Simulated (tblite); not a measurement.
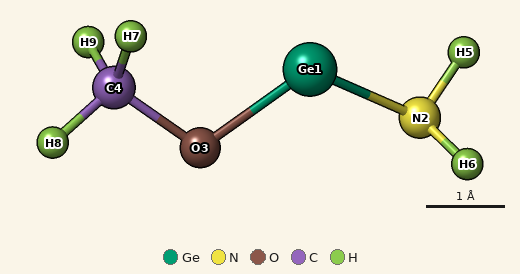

**Figure 1.** The input geometry (ball-and-stick view, seen at a tilt; atoms are numbered from 1 in the order of the input). Sticks mark near contacts.

## Geometry relaxation, with input and output: CH5GeNO

CH5GeNO, multiplicity 3, SMILES C[O][Ge][NH2], computed with GFN2-xTB geometry optimisation, gas phase (tblite 0.8.0).

### The input
```
{"job": {"kind": "relax", "xc": "GFN2-xTB", "basis": "xTB"}, "charge": 0, "multiplicity": 3}
Ge     0.663758     0.389473     0.353210
N      2.266765     0.032680    -0.555983
O     -0.541229    -0.735083    -0.316274
C     -1.761015    -0.121988    -0.167409
H      2.751963     0.951641    -0.708613
H      2.861762    -0.538698     0.102576
H     -1.739268     0.483547     0.740985
H     -2.484714    -0.938428    -0.011435
H     -2.047975     0.491669    -1.047795
```

The first line tells a small driver script what to run in tblite; the rest is the geometry in Å.

Machine: 1 CPU thread, shared host.

Run as:
```bash
OMP_NUM_THREADS=1 python <driver script> task.json out
```

### What the program printed
```
step      E/eV     max force
  0    -366.75396    1.964
  1    -366.88578    1.078
  2    -366.94393    0.791
  3    -367.00210    0.871
  4    -367.07413    0.752
  5    -367.11586    0.786
  6    -367.16218    0.678
  7    -367.20920    0.644
  8    -367.24521    0.610
  9    -367.26302    0.450
 10    -367.27770    0.392
 11    -367.29266    0.306
 12    -367.30067    0.226
 13    -367.30532    0.230
 14    -367.30978    0.241
 15    -367.31431    0.206
 16    -367.31804    0.149
 17    -367.32030    0.109
 18    -367.32173    0.110
 19    -367.32301    0.112
 20    -367.32427    0.086
 21    -367.32535    0.088
 22    -367.32626    0.085
 23    -367.32721    0.098
 24    -367.32848    0.106
 25    -367.33053    0.134
 26    -367.33362    0.174
 27    -367.33740    0.184
 28    -367.34134    0.148
 29    -367.34485    0.145
 30    -367.34831    0.152
 31    -367.35265    0.137
 32    -367.35687    0.143
 33    -367.35893    0.205
 34    -367.35397    0.452
 35    -367.36192    0.161
 36    -367.36371    0.155
 37    -367.37329    0.407
 38    -367.37868    0.130
 39    -367.38100    0.130
 40    -367.38681    0.184
 41    -367.38964    0.161
 42    -367.39360    0.114
 43    -367.39572    0.087
 44    -367.39689    0.093
 45    -367.39818    0.111
 46    -367.39988    0.121
 47    -367.40112    0.112
 48    -367.40181    0.063
 49    -367.40207    0.053
 50    -367.40221    0.029
 51    -367.40237    0.043
 52    -367.40261    0.046
 53    -367.40280    0.037
 54    -367.40294    0.037
 55    -367.40305    0.033
 56    -367.40317    0.027
 57    -367.40327    0.021
 58    -367.40332    0.016
 59    -367.40336    0.022
 60    -367.40341    0.028
 61    -367.40350    0.034
 62    -367.40369    0.042
 63    -367.40402    0.061
 64    -367.40452    0.084
 65    -367.40524    0.101
 66    -367.40644    0.125
 67    -367.40823    0.100
 68    -367.40995    0.125
 69    -367.41100    0.093
 70    -367.40851    0.356
 71    -367.41197    0.062
 72    -367.41223    0.090
 73    -367.41272    0.085
 74    -367.41289    0.095
 75    -367.41323    0.050
 76    -367.41346    0.031
 77    -367.41361    0.018
 78    -367.41366    0.015
 79    -367.41369    0.012
 80    -367.41371    0.012
 81    -367.41372    0.012
 82    -367.41374    0.011
 83    -367.41376    0.027
 84    -367.41378    0.020
 85    -367.41382    0.018
 86    -367.41387    0.022
 87    -367.41399    0.036
 88    -367.41417    0.051
 89    -367.41445    0.063
 90    -367.41487    0.065
 91    -367.41539    0.048
 92    -367.41571    0.033
 93    -367.41575    0.048
 94    -367.41572    0.044
 95    -367.41577    0.053
 96    -367.41587    0.014
 97    -367.41589    0.008
```

### Trajectory as extended XYZ (Å, eV, eV/Å), 26 frames, from step=0 to step=97
```
9
Properties=species:S:1:pos:R:3:forces:R:3 step=0 energy=-366.75396
Ge    0.6638    0.3895    0.3532    1.0420   0.8710   0.6710
N     2.2668    0.0327   -0.5560    1.7350   0.4060   0.8280
O    -0.5412   -0.7351   -0.3163   -0.0860  -0.3810  -0.5250
C    -1.7610   -0.1220   -0.1674   -1.2690  -0.5720  -0.1280
H     2.7520    0.9516   -0.7086   -0.3000  -1.3340   0.0550
H     2.8618   -0.5387    0.1026   -0.3780   0.7390  -1.1580
H    -1.7393    0.4835    0.7410   -0.6690   0.1980  -0.0520
H    -2.4847   -0.9384   -0.0114   -0.1910   0.3320  -0.1680
H    -2.0480    0.4917   -1.0478    0.1160  -0.2580   0.4760
9
Properties=species:S:1:pos:R:3:forces:R:3 step=4 energy=-367.07413
Ge    0.7671    0.4682    0.4265   -0.4120  -0.2110   0.1150
N     2.3205    0.0496   -0.5146    0.0150   0.0220  -0.0200
O    -0.5677   -0.7241   -0.3466    0.1250   0.5190   0.5290
C    -1.8198   -0.1617   -0.1643    0.0910   0.0750  -0.0520
H     2.8036    0.9010   -0.7322    0.4390   0.1670  -0.3040
H     2.9221   -0.5291    0.0428    0.4920  -0.2980   0.0070
H    -1.8395    0.4876    0.7205   -0.2760  -0.1900   0.0900
H    -2.5594   -0.9460   -0.0286   -0.1220  -0.1560  -0.0660
H    -2.0569    0.4692   -1.0144   -0.3530   0.0720  -0.2990
9
Properties=species:S:1:pos:R:3:forces:R:3 step=8 energy=-367.24521
Ge    0.8097    0.5012    0.5226    0.2540  -0.1750  -0.0760
N     2.4029    0.0721   -0.4697    0.2000   0.0220   0.0220
O    -0.5806   -0.6143   -0.2621   -0.2340  -0.0330   0.1510
C    -1.8830   -0.1689   -0.1744   -0.1850   0.2230   0.0210
H     2.9346    0.8687   -0.8139   -0.1470  -0.1600   0.0470
H     3.0657   -0.5645   -0.0261   -0.1970   0.1550  -0.0540
H    -2.0068    0.4504    0.7201   -0.1900   0.0600   0.0990
H    -2.6289   -0.9818   -0.0672    0.5870  -0.0030  -0.1690
H    -2.1435    0.4520   -1.0400   -0.0880  -0.0900  -0.0410
9
Properties=species:S:1:pos:R:3:forces:R:3 step=12 energy=-367.30067
Ge    0.8601    0.4745    0.5435    0.0730  -0.0160   0.0230
N     2.4394    0.0772   -0.4613   -0.0910  -0.1010  -0.1460
O    -0.6137   -0.5692   -0.1983    0.1440   0.0970  -0.0190
C    -1.9184   -0.1318   -0.1698    0.0960  -0.0870   0.0610
H     2.9675    0.8500   -0.8433   -0.0600   0.0850   0.0000
H     3.0997   -0.5669   -0.0457    0.0080  -0.0410   0.0950
H    -2.1083    0.4524    0.7375   -0.1780   0.1120  -0.0840
H    -2.5629   -1.0122   -0.1103   -0.0690  -0.1520  -0.0090
H    -2.1933    0.4408   -1.0630    0.0780   0.1030   0.0780
9
Properties=species:S:1:pos:R:3:forces:R:3 step=16 energy=-367.31804
Ge    0.8892    0.4650    0.5552   -0.0720   0.0200   0.0550
N     2.4413    0.0567   -0.4886    0.0070  -0.0550  -0.0560
O    -0.6000   -0.5374   -0.1818   -0.0290   0.0990   0.1000
C    -1.9185   -0.1360   -0.1613   -0.0340   0.0250  -0.0510
H     2.9556    0.8533   -0.8471   -0.0450  -0.0530   0.0240
H     3.1016   -0.5674   -0.0371   -0.0040   0.0480  -0.0390
H    -2.1682    0.4691    0.7233    0.0400  -0.1400  -0.0300
H    -2.5443   -1.0409   -0.1244    0.0820   0.1070   0.0050
H    -2.1867    0.4523   -1.0488    0.0550  -0.0490  -0.0080
9
Properties=species:S:1:pos:R:3:forces:R:3 step=20 energy=-367.32427
Ge    0.8948    0.4626    0.5731    0.0470   0.0640   0.0320
N     2.4403    0.0391   -0.5084   -0.0660  -0.0040   0.0230
O    -0.5977   -0.5035   -0.1489    0.0520  -0.0470   0.0090
C    -1.9220   -0.1284   -0.1639    0.0480   0.0070   0.0160
H     2.9485    0.8463   -0.8502   -0.0440  -0.0060  -0.0150
H     3.1091   -0.5631   -0.0416   -0.0060  -0.0150  -0.0230
H    -2.2000    0.4551    0.7202   -0.0180   0.0240   0.0540
H    -2.5208   -1.0447   -0.1362   -0.0450  -0.0450  -0.0410
H    -2.1820    0.4516   -1.0548    0.0330   0.0220  -0.0570
9
Properties=species:S:1:pos:R:3:forces:R:3 step=24 energy=-367.32848
Ge    0.9014    0.4830    0.5880   -0.0580  -0.0140   0.0010
N     2.4159    0.0266   -0.5151    0.0400   0.0600   0.0770
O    -0.5837   -0.5041   -0.1350   -0.0240   0.0110   0.0730
C    -1.9086   -0.1280   -0.1643   -0.0160  -0.0240  -0.0020
H     2.9182    0.8403   -0.8495   -0.0290   0.0030  -0.0810
H     3.0983   -0.5615   -0.0485   -0.0400  -0.0580  -0.0250
H    -2.1999    0.4485    0.7252    0.0220  -0.0090  -0.0760
H    -2.5171   -1.0439   -0.1486    0.0680   0.0420  -0.0480
H    -2.1545    0.4539   -1.0629    0.0370  -0.0120   0.0820
9
Properties=species:S:1:pos:R:3:forces:R:3 step=28 energy=-367.34134
Ge    0.9068    0.5332    0.6432   -0.0230  -0.0190   0.0520
N     2.3592    0.0200   -0.4954   -0.0320   0.0480  -0.0250
O    -0.5490   -0.4912   -0.0329   -0.1290  -0.0510  -0.0030
C    -1.8716   -0.1251   -0.1623   -0.0010  -0.0090   0.0150
H     2.8246    0.8221   -0.9022    0.1060  -0.1000  -0.0250
H     3.0592   -0.5914   -0.0863   -0.0410   0.1040  -0.0290
H    -2.2264    0.4306    0.7173   -0.0420  -0.0440  -0.1020
H    -2.4660   -1.0468   -0.2250    0.0620   0.0020   0.0600
H    -2.0668    0.4634   -1.0672    0.1000   0.0700   0.0570
9
Properties=species:S:1:pos:R:3:forces:R:3 step=32 energy=-367.35687
Ge    0.9319    0.6002    0.7683    0.0170  -0.0540  -0.0940
N     2.2556    0.0113   -0.4905    0.0010   0.0520  -0.0720
O    -0.5288   -0.4526    0.1853   -0.0220  -0.0760   0.1200
C    -1.8177   -0.1159   -0.1559    0.0370   0.0190  -0.0550
H     2.6991    0.7544   -1.0142    0.0470   0.0330  -0.0210
H     2.9859   -0.6074   -0.1587   -0.0230   0.0120   0.0860
H    -2.3485    0.3830    0.6636   -0.0300  -0.0360   0.0190
H    -2.3271   -1.0675   -0.3545   -0.0820   0.0390   0.0070
H    -1.8803    0.5093   -1.0541    0.0550   0.0100   0.0100
9
Properties=species:S:1:pos:R:3:forces:R:3 step=36 energy=-367.36371
Ge    0.9267    0.6059    0.7856    0.0400   0.0050  -0.0720
N     2.2206    0.0177   -0.4981    0.0410  -0.0190  -0.0720
O    -0.5281   -0.4631    0.2542   -0.0390  -0.0470   0.1140
C    -1.7942   -0.1138   -0.1566   -0.0090  -0.0130   0.0570
H     2.6669    0.7399   -1.0472    0.0320   0.0730  -0.0040
H     2.9465   -0.6051   -0.1648    0.0020   0.0060   0.0580
H    -2.3706    0.3683    0.6422   -0.0140  -0.0020   0.0310
H    -2.2888   -1.0661   -0.3839   -0.1060   0.0580  -0.0970
H    -1.8091    0.5312   -1.0421    0.0550  -0.0600  -0.0140
9
Properties=species:S:1:pos:R:3:forces:R:3 step=40 energy=-367.38681
Ge    0.9366    0.6062    0.7763   -0.1590  -0.0110  -0.0920
N     2.2042    0.0239   -0.5574   -0.0630  -0.0330   0.0330
O    -0.5730   -0.4954    0.4277   -0.1570   0.0780  -0.0300
C    -1.7820   -0.1183   -0.1339    0.0540  -0.0420   0.0040
H     2.6730    0.7381   -1.1010   -0.0020   0.0310   0.0650
H     2.9069   -0.5805   -0.1540    0.1470  -0.0460  -0.0850
H    -2.4455    0.3438    0.6096    0.0640   0.0590  -0.0740
H    -2.2784   -1.0407   -0.4693    0.1040   0.0130   0.0180
H    -1.6717    0.5378   -1.0088    0.0120  -0.0490   0.1620
9
Properties=species:S:1:pos:R:3:forces:R:3 step=44 energy=-367.39689
Ge    0.9020    0.6092    0.7619    0.0800   0.0040  -0.0470
N     2.1849    0.0128   -0.5705    0.0100  -0.0110   0.0220
O    -0.5917   -0.4995    0.4885   -0.0460  -0.0030   0.0410
C    -1.7725   -0.1223   -0.1244    0.0130   0.0140   0.0030
H     2.6525    0.7383   -1.1017   -0.0550   0.0320   0.0520
H     2.9057   -0.5788   -0.1738    0.0300  -0.0280  -0.0330
H    -2.4581    0.3538    0.5888   -0.0080  -0.0580  -0.0690
H    -2.2408   -1.0405   -0.5016   -0.0120   0.0130   0.0640
H    -1.6118    0.5418   -0.9780   -0.0120   0.0370  -0.0340
9
Properties=species:S:1:pos:R:3:forces:R:3 step=48 energy=-367.40181
Ge    0.9162    0.6064    0.7544    0.0080  -0.0040   0.0190
N     2.1913   -0.0074   -0.5774    0.0510   0.0350  -0.0130
O    -0.6104   -0.4719    0.5331   -0.0250   0.0210  -0.0170
C    -1.7763   -0.1168   -0.1222   -0.0120  -0.0080  -0.0080
H     2.6387    0.7449   -1.0885   -0.0300  -0.0050   0.0020
H     2.9330   -0.5852   -0.1962   -0.0270  -0.0210  -0.0030
H    -2.4971    0.3436    0.5643    0.0110   0.0030  -0.0210
H    -2.2176   -1.0478   -0.5017    0.0130   0.0270   0.0040
H    -1.6076    0.5491   -0.9766    0.0100  -0.0470   0.0370
9
Properties=species:S:1:pos:R:3:forces:R:3 step=52 energy=-367.40261
Ge    0.9169    0.6123    0.7685    0.0190  -0.0180   0.0100
N     2.1790   -0.0052   -0.5747   -0.0450  -0.0060  -0.0030
O    -0.6140   -0.4658    0.5601   -0.0240   0.0170   0.0010
C    -1.7675   -0.1169   -0.1205    0.0100   0.0010   0.0170
H     2.6150    0.7409   -1.1018    0.0210   0.0130   0.0020
H     2.9191   -0.5934   -0.2085    0.0000   0.0070  -0.0030
H    -2.5072    0.3396    0.5487    0.0240  -0.0050  -0.0190
H    -2.1937   -1.0474   -0.5156    0.0040   0.0030   0.0050
H    -1.5776    0.5507   -0.9669   -0.0090  -0.0120  -0.0100
9
Properties=species:S:1:pos:R:3:forces:R:3 step=56 energy=-367.40317
Ge    0.9229    0.6118    0.7881   -0.0040   0.0040   0.0110
N     2.1562   -0.0091   -0.5788    0.0120   0.0080  -0.0070
O    -0.6186   -0.4504    0.5929    0.0140  -0.0100   0.0210
C    -1.7553   -0.1139   -0.1194    0.0050  -0.0110  -0.0140
H     2.5889    0.7367   -1.1106    0.0010  -0.0020   0.0110
H     2.9020   -0.5970   -0.2225   -0.0130  -0.0010  -0.0130
H    -2.5177    0.3327    0.5287    0.0060   0.0250  -0.0060
H    -2.1591   -1.0489   -0.5264   -0.0080  -0.0120  -0.0030
H    -1.5492    0.5528   -0.9628   -0.0140  -0.0010   0.0000
9
Properties=species:S:1:pos:R:3:forces:R:3 step=60 energy=-367.40341
Ge    0.9224    0.6132    0.7958    0.0000  -0.0040   0.0040
N     2.1478   -0.0069   -0.5788   -0.0090   0.0010  -0.0010
O    -0.6177   -0.4512    0.6024    0.0000  -0.0020  -0.0070
C    -1.7492   -0.1158   -0.1198   -0.0100   0.0090   0.0070
H     2.5809    0.7371   -1.1120    0.0090   0.0150   0.0040
H     2.8920   -0.5999   -0.2288    0.0000  -0.0080  -0.0070
H    -2.5135    0.3365    0.5219   -0.0100   0.0000   0.0040
H    -2.1522   -1.0501   -0.5300    0.0000  -0.0030   0.0140
H    -1.5405    0.5518   -0.9614    0.0200  -0.0070  -0.0190
9
Properties=species:S:1:pos:R:3:forces:R:3 step=64 energy=-367.40452
Ge    0.9197    0.6043    0.8146    0.0320  -0.0510  -0.0590
N     2.1414    0.0083   -0.5901   -0.0260   0.0340   0.0500
O    -0.6197   -0.4635    0.6053    0.0390   0.0490  -0.0170
C    -1.7440   -0.1187   -0.1230   -0.0260   0.0020   0.0180
H     2.5938    0.7680   -1.0864    0.0020  -0.0470   0.0440
H     2.8677   -0.6170   -0.2550   -0.0220   0.0470  -0.0390
H    -2.4959    0.3669    0.5100   -0.0160  -0.0160  -0.0080
H    -2.1660   -1.0577   -0.5032   -0.0210   0.0250   0.0020
H    -1.5271    0.5242   -0.9829    0.0390  -0.0430   0.0090
9
Properties=species:S:1:pos:R:3:forces:R:3 step=68 energy=-367.40995
Ge    0.9291    0.5621    0.8604   -0.0420   0.0010   0.0030
N     2.1007    0.0617   -0.6119    0.1240   0.0090   0.0090
O    -0.6227   -0.4800    0.6279    0.0360  -0.0040   0.0360
C    -1.7256   -0.1265   -0.1287    0.0510  -0.0070  -0.0380
H     2.6193    0.8474   -0.9915   -0.0430  -0.0840   0.0310
H     2.7791   -0.6533   -0.3594   -0.0670   0.0760  -0.0490
H    -2.4503    0.4520    0.4560    0.0130   0.0110  -0.0230
H    -2.2030   -1.0695   -0.4243   -0.0250   0.0300  -0.0160
H    -1.4566    0.4210   -1.0393   -0.0470  -0.0310   0.0470
9
Properties=species:S:1:pos:R:3:forces:R:3 step=72 energy=-367.41223
Ge    0.9251    0.5520    0.8897   -0.0120  -0.0010   0.0140
N     2.0708    0.0907   -0.6131    0.0290  -0.0840   0.0170
O    -0.6166   -0.4954    0.6450   -0.0140  -0.0150  -0.0100
C    -1.7039   -0.1344   -0.1326    0.0290   0.0050   0.0180
H     2.6143    0.8709   -0.9572    0.0270   0.0330  -0.0150
H     2.7205   -0.6649   -0.4114   -0.0390   0.0550  -0.0170
H    -2.4107    0.4885    0.4272   -0.0090   0.0090  -0.0140
H    -2.2155   -1.0668   -0.4014   -0.0020   0.0020   0.0080
H    -1.4140    0.3742   -1.0567   -0.0080  -0.0050  -0.0010
9
Properties=species:S:1:pos:R:3:forces:R:3 step=76 energy=-367.41346
Ge    0.9242    0.5302    0.9116   -0.0030  -0.0040   0.0080
N     2.0581    0.1233   -0.6196    0.0110   0.0040  -0.0120
O    -0.6158   -0.5151    0.6447    0.0150  -0.0150   0.0140
C    -1.6943   -0.1417   -0.1367   -0.0200  -0.0100  -0.0020
H     2.6382    0.9028   -0.9049   -0.0110  -0.0150   0.0060
H     2.6722   -0.6703   -0.4650    0.0060   0.0150  -0.0010
H    -2.3709    0.5337    0.4002   -0.0020   0.0020  -0.0110
H    -2.2489   -1.0633   -0.3578    0.0100   0.0280   0.0060
H    -1.3926    0.3153   -1.0833   -0.0070  -0.0030  -0.0080
9
Properties=species:S:1:pos:R:3:forces:R:3 step=80 energy=-367.41371
Ge    0.9237    0.5156    0.9221    0.0010  -0.0070   0.0030
N     2.0525    0.1420   -0.6248   -0.0050   0.0020   0.0010
O    -0.6155   -0.5271    0.6447    0.0010  -0.0040   0.0000
C    -1.6906   -0.1463   -0.1389   -0.0010   0.0010   0.0000
H     2.6528    0.9189   -0.8710   -0.0060   0.0040  -0.0050
H     2.6487   -0.6694   -0.4963    0.0110  -0.0030   0.0040
H    -2.3468    0.5597    0.3832   -0.0020   0.0070   0.0010
H    -2.2703   -1.0576   -0.3310   -0.0010   0.0020   0.0010
H    -1.3844    0.2791   -1.0987    0.0020  -0.0020  -0.0060
9
Properties=species:S:1:pos:R:3:forces:R:3 step=84 energy=-367.41378
Ge    0.9232    0.5137    0.9145   -0.0010  -0.0060   0.0040
N     2.0620    0.1383   -0.6247   -0.0010  -0.0160   0.0130
O    -0.6147   -0.5294    0.6341   -0.0040  -0.0010  -0.0030
C    -1.6967   -0.1456   -0.1391    0.0070   0.0040   0.0020
H     2.6563    0.9195   -0.8714    0.0030   0.0050  -0.0110
H     2.6650   -0.6671   -0.4861    0.0010   0.0150  -0.0040
H    -2.3473    0.5595    0.3913    0.0000   0.0040  -0.0050
H    -2.2783   -1.0558   -0.3283   -0.0090  -0.0060   0.0020
H    -1.3994    0.2817   -1.1011    0.0050   0.0010   0.0030
9
Properties=species:S:1:pos:R:3:forces:R:3 step=88 energy=-367.41417
Ge    0.9247    0.4964    0.9235    0.0090  -0.0020   0.0050
N     2.0626    0.1352   -0.6170    0.0330   0.0180  -0.0190
O    -0.6180   -0.5390    0.6338   -0.0220   0.0300   0.0000
C    -1.6957   -0.1432   -0.1390   -0.0300  -0.0180  -0.0270
H     2.6384    0.9250   -0.8847   -0.0350  -0.0290   0.0130
H     2.6833   -0.6571   -0.4833   -0.0030   0.0120   0.0030
H    -2.3421    0.5730    0.3843    0.0460  -0.0220  -0.0010
H    -2.2876   -1.0487   -0.3229   -0.0090   0.0070   0.0040
H    -1.3956    0.2733   -1.1054    0.0120   0.0030   0.0200
9
Properties=species:S:1:pos:R:3:forces:R:3 step=92 energy=-367.41571
Ge    0.9271    0.4172    0.9636    0.0180   0.0100  -0.0060
N     2.0492    0.1387   -0.6018   -0.0030  -0.0060  -0.0040
O    -0.6300   -0.5861    0.6338   -0.0310  -0.0070  -0.0070
C    -1.6840   -0.1462   -0.1480   -0.0060   0.0230  -0.0030
H     2.5608    0.9625   -0.8924   -0.0070   0.0080   0.0060
H     2.7231   -0.6127   -0.4982    0.0010  -0.0030   0.0040
H    -2.2619    0.6454    0.3438    0.0130   0.0040   0.0120
H    -2.3535   -1.0051   -0.2777    0.0110  -0.0150  -0.0070
H    -1.3608    0.2012   -1.1339    0.0030  -0.0130   0.0060
9
Properties=species:S:1:pos:R:3:forces:R:3 step=96 energy=-367.41587
Ge    0.9281    0.4091    0.9686    0.0070   0.0040  -0.0030
N     2.0443    0.1367   -0.6014    0.0120  -0.0010  -0.0030
O    -0.6349   -0.5897    0.6410   -0.0070  -0.0050  -0.0030
C    -1.6811   -0.1455   -0.1483    0.0050   0.0080   0.0020
H     2.5453    0.9660   -0.8960   -0.0090  -0.0070   0.0050
H     2.7271   -0.6074   -0.5002   -0.0080   0.0070   0.0010
H    -2.2541    0.6528    0.3375   -0.0030   0.0100   0.0100
H    -2.3550   -1.0008   -0.2781   -0.0010  -0.0120  -0.0030
H    -1.3497    0.1938   -1.1338    0.0050  -0.0030  -0.0070
9
Properties=species:S:1:pos:R:3:forces:R:3 step=97 energy=-367.41589
Ge    0.9283    0.4057    0.9710    0.0050   0.0020  -0.0040
N     2.0424    0.1369   -0.6014    0.0060  -0.0020   0.0010
O    -0.6362   -0.5917    0.6429   -0.0030  -0.0050  -0.0020
C    -1.6799   -0.1455   -0.1486    0.0050   0.0060   0.0010
H     2.5407    0.9678   -0.8957   -0.0050  -0.0020   0.0030
H     2.7271   -0.6055   -0.5022   -0.0060   0.0040   0.0010
H    -2.2500    0.6564    0.3347   -0.0030   0.0050   0.0050
H    -2.3568   -0.9989   -0.2768    0.0020  -0.0040  -0.0020
H    -1.3456    0.1896   -1.1347    0.0000  -0.0040  -0.0020
```

### Results in brief

```json
{"quantity": "outcome", "value": "converged"}
{"quantity": "total energy", "value": "−367.4159 eV"}
{"quantity": "wall time", "value": "1.9 s"}
{"quantity": "peak memory", "value": "0.18 GiB"}
```

Hardware used: one thread of Arm Neoverse N1. The machine was shared with other jobs.
